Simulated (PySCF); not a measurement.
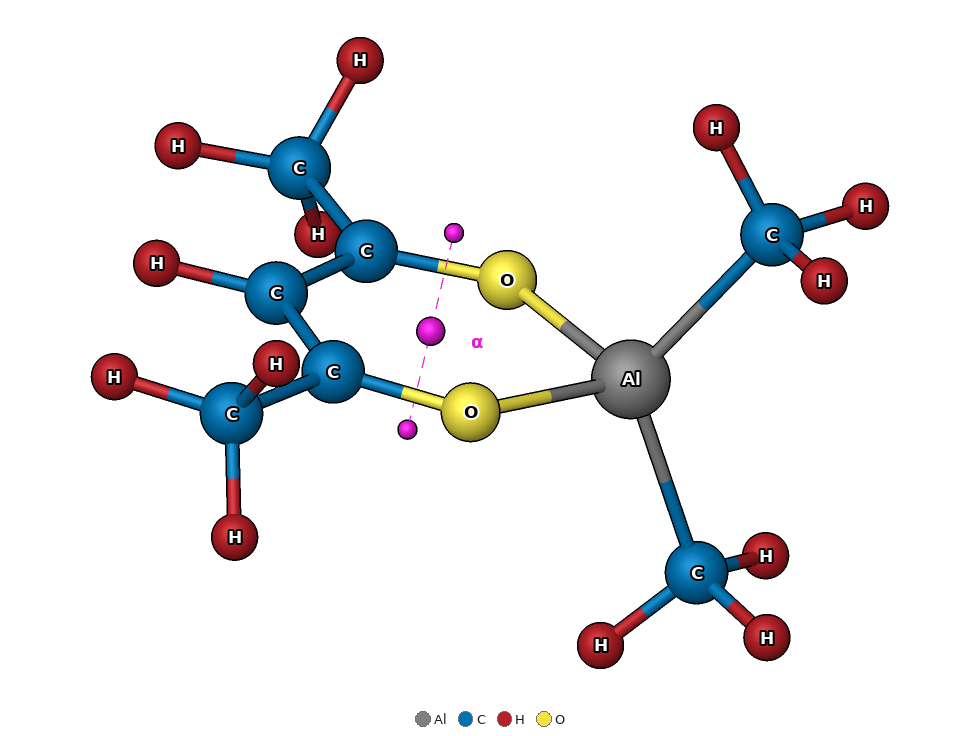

The small points mark where nucleus-independent chemical shifts (NICS) were computed: at the centre of each lettered ring and 1 Å above and below it. The computed structure is the end point of a PBE0-D3(BJ)/def2-SVP optimisation. No frequency run is at hand to confirm it as a minimum. Level of theory: GIAO PBE0/pcSseg-1 (pcSseg-2 on Al) NMR shielding, non-relativistic, gas phase (PySCF 2.14.0).

Give NICS(0), NICS(1) and the out-of-plane component NICS(1)zz for each ring (means of the two sides).

```
ring  members  NICS(0)  NICS(1)  NICS(1)zz
   α   C3AlO2      2.7     −0.3        3.6
```

Values in ppm.

What do the values say about the ring currents?

Answer. Ring α: weak, as in a non-aromatic ring. NICS is one index among several.

The PBE0/pcSseg-1 Al:pcSseg-2 NMR shielding run behind this (23 atoms in its input) took 42 s of wall time on 2 threads of Intel Xeon 6975P-C, with a peak memory of 2.2 GiB. The host was shared, so the time is rough.
